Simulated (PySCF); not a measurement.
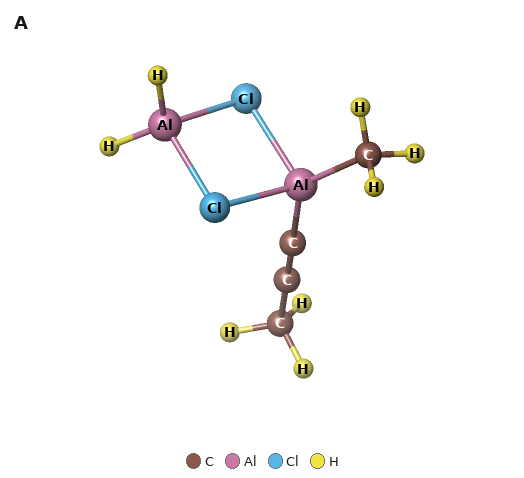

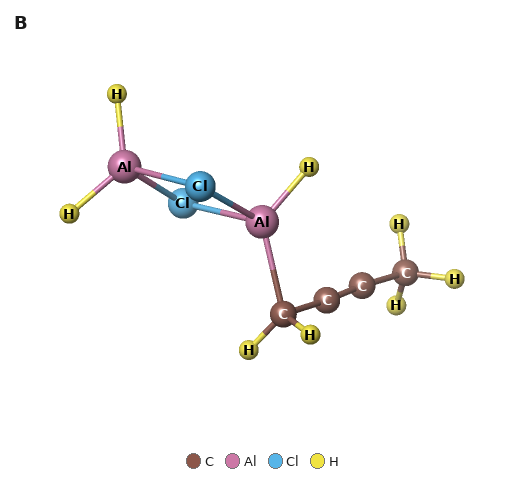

2 stationary structures of one formula. Geometries: GFN2-xTB. Electronic energies: CAM-B3LYP/def2-SVPD (PySCF 2.14.0), without zero-point energy. No frequency run is at hand to confirm each as a minimum. Each is one conformer, not always the lowest.

Question: How are they related?

Answer: They are constitutional isomers of C4H8Al2Cl2: A `CC#[C][Al-]1([CH3])[Cl+][AlH2-][Cl+]1`, B `CC#C[CH2][AlH-]1[Cl+][AlH2-][Cl+]1`.

Question: Which structure is the most stable?

Answer: A is lowest; B lies 0.974 eV above it.

The geometry is semi-empirical. Around Al such bond lengths and angles can be off by a tenth of an ångström or more and by several degrees, and values that hang on the shape move with them.

Timing: of two timed runs behind this (TDDFT CAM-B3LYP/def2-SVPD; inputs of 16 atoms), the shorter took 2.1 min of wall time and the longer 2.2 min, on one thread of Arm Neoverse N1. The hosts were shared, so the times are rough.
